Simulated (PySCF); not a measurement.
## CH5BCl2OSi: NMR shielding calculation

- system: CH5BCl2OSi, SMILES CO[SiH2]B(Cl)Cl
- method: GIAO WP04/pcSseg-1 NMR shielding, non-relativistic, gas phase (PySCF 2.14.0)

The geometry comes from this level: PBE0-D3(BJ)/def2-SVP. Figures and captions count atoms from 1; the log counts them from 0 in places.

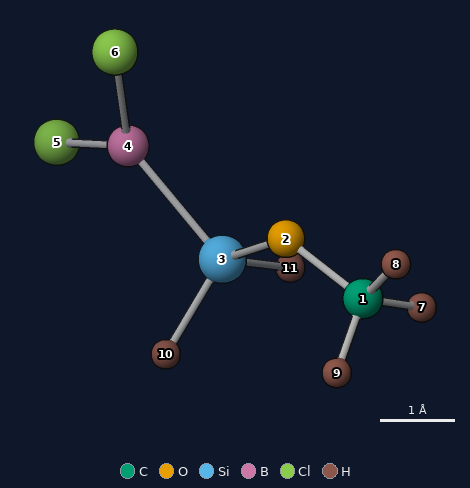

Fig. 1: The input geometry (ball-and-stick view, seen at a tilt; atoms are numbered from 1 in the order of the input). Bond lengths as drawn: B–Cl 1.74 to 1.75 Å, B–Si 2.01 Å, C–H 1.10 to 1.11 Å, C–O 1.40 Å, H–Si 1.50 Å and O–Si 1.67 Å.

**Input file**
```
{"job": {"kind": "nmr", "xc": "WP04", "basis": "pcSseg-1", "pop": false}, "charge": 0, "multiplicity": 1}
C      1.991988     0.357146    -0.315270
O      0.602741     0.384719    -0.483285
Si    -0.482944    -0.299541     0.578322
B     -2.328195    -0.100911    -0.206048
Cl    -3.680430    -0.834813     0.631505
Cl    -2.626340     0.779581    -1.678763
H      2.377878    -0.673979    -0.203772
H      2.464974     0.801153    -1.204358
H      2.314097     0.938535     0.568535
H     -0.426375     0.368688     1.921119
H     -0.167508    -1.750312     0.797144
```

The first line tells a small driver script what to run in PySCF; the rest is the geometry in Å.

Launched with:
```bash
OMP_NUM_THREADS=1 python <driver script> task.json out
```

**Output**
```
coarse grid: 11232 points
cycle   1  E = -1365.7329082290  dE =  5.156e-01  |g| = 1.047e+00  |ddm| = 3.029e+00
cycle   2  E = -1364.0821303106  dE =  1.651e+00  |g| = 2.681e+00  |ddm| = 3.286e+00
cycle   3  E = -1365.8953408819  dE = -1.813e+00  |g| = 3.424e-01  |ddm| = 2.997e+00
cycle   4  E = -1365.9237497983  dE = -2.841e-02  |g| = 1.083e-01  |ddm| = 5.491e-01
cycle   5  E = -1365.9255721774  dE = -1.822e-03  |g| = 3.314e-02  |ddm| = 1.261e-01
cycle   6  E = -1365.9257814754  dE = -2.093e-04  |g| = 1.816e-02  |ddm| = 4.537e-02
cycle   7  E = -1365.9258707779  dE = -8.930e-05  |g| = 2.336e-03  |ddm| = 1.789e-02
cycle   8  E = -1365.9258719698  dE = -1.192e-06  |g| = 7.930e-04  |ddm| = 3.203e-03
final grid: 95904 points
cycle   9  E = -1365.9743699452  dE = -2.443e-05  |g| = 6.791e-03  |ddm| = 1.591e-02
cycle  10  E = -1365.9743591361  dE =  1.081e-05  |g| = 1.020e-02  |ddm| = 1.047e-02
cycle  11  E = -1365.9743787486  dE = -1.961e-05  |g| = 1.213e-03  |ddm| = 6.820e-03
cycle  12  E = -1365.9743790442  dE = -2.956e-07  |g| = 2.917e-04  |ddm| = 1.354e-03
cycle  13  E = -1365.9743790614  dE = -1.718e-08  |g| = 5.745e-05  |ddm| = 2.734e-04
cycle  14  E = -1365.9743790621  dE = -6.717e-10  |g| = 2.104e-05  |ddm| = 6.929e-05
```

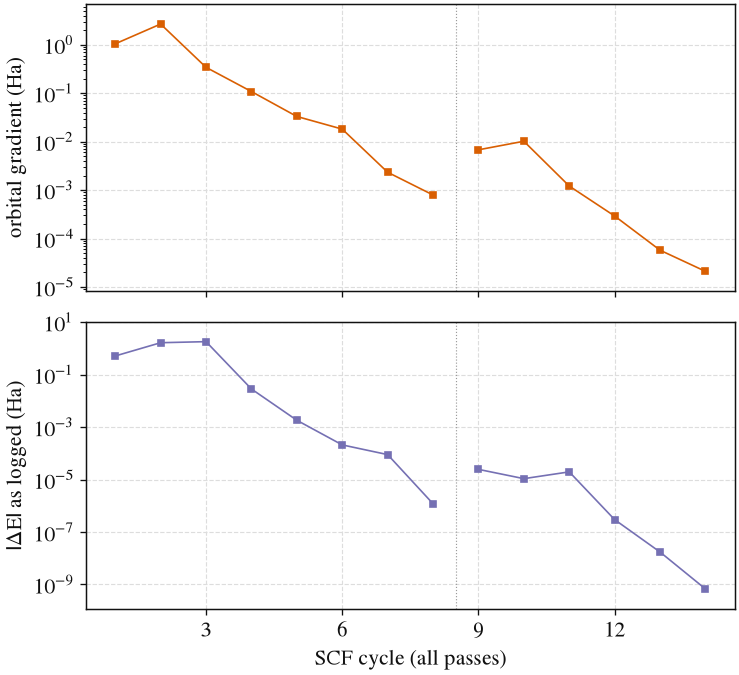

Fig. 2: Convergence of the self-consistent field: orbital gradient and size of the energy change against the SCF cycle. The dotted line marks the change from a coarse to the final integration grid. The first 8 cycles use a coarse grid, the final grid takes over at cycle 9, and the field converges after 14 cycles in all.

```
converged SCF energy = -1365.9743790621

GIAO shielding tensors (ppm)
atom      isotropic    diamagn.    paramagn.     s11        s22        s33       span
  0 C      116.085     241.164    -125.078     89.169     90.285    168.803     79.634
  1 O      324.645     400.551     -75.906    296.039    336.455    341.440     45.402
  2 Si     379.321     881.293    -501.972    329.137    343.732    465.093    135.956
  3 B       17.203     199.288    -182.086    -42.922     13.973     80.558    123.480
  4 Cl     596.140    1150.879    -554.739    212.390    666.470    909.559    697.168
  5 Cl     568.509    1152.200    -583.691    173.766    632.248    899.514    725.748
  6 H       28.203      28.534      -0.331     24.498     25.851     34.259      9.761
  7 H       27.894      27.473       0.421     23.736     25.798     34.147     10.412
  8 H       28.144      28.259      -0.115     24.479     25.641     34.313      9.834
  9 H       27.482      29.632      -2.150     24.145     26.799     31.501      7.356
 10 H       27.499      29.831      -2.332     24.155     26.952     31.391      7.236
```

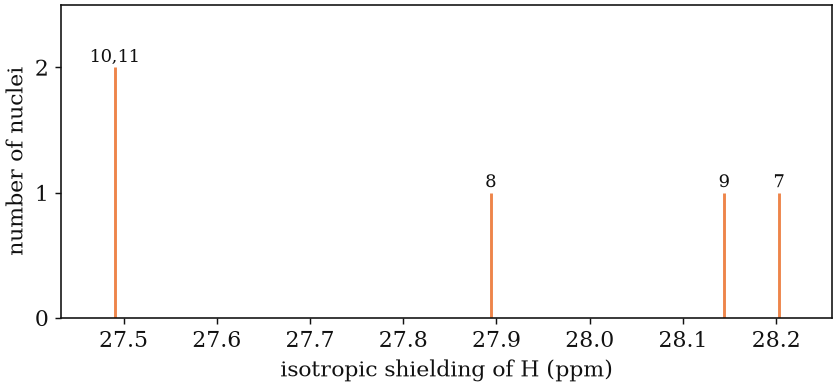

Fig. 3: Isotropic shieldings of the hydrogen nuclei in this fixed geometry, labelled by atom number; shielding grows to the right, so chemical shift grows to the left. The least shielded is H10 (27.5 ppm), the most shielded H7 (28.2 ppm).

**Summary**

```tsv
quantity	value
outcome	converged
total energy	−1365.974379 hartree
HOMO	−9.35 eV
LUMO	−4.05 eV
dipole moment	1.87 D
isotropic shielding, C	116.1 ppm
isotropic shielding, O	324.6 ppm
isotropic shielding, Si	379.3 ppm
isotropic shielding, B	17.2 ppm
isotropic shielding, Cl	568.5 to 596.1 ppm
hardware	1 CPU thread, shared host
wall time	12 s
peak memory	0.86 GiB
```

Hardware used: one thread of Arm Neoverse V2. The machine was shared with other jobs.
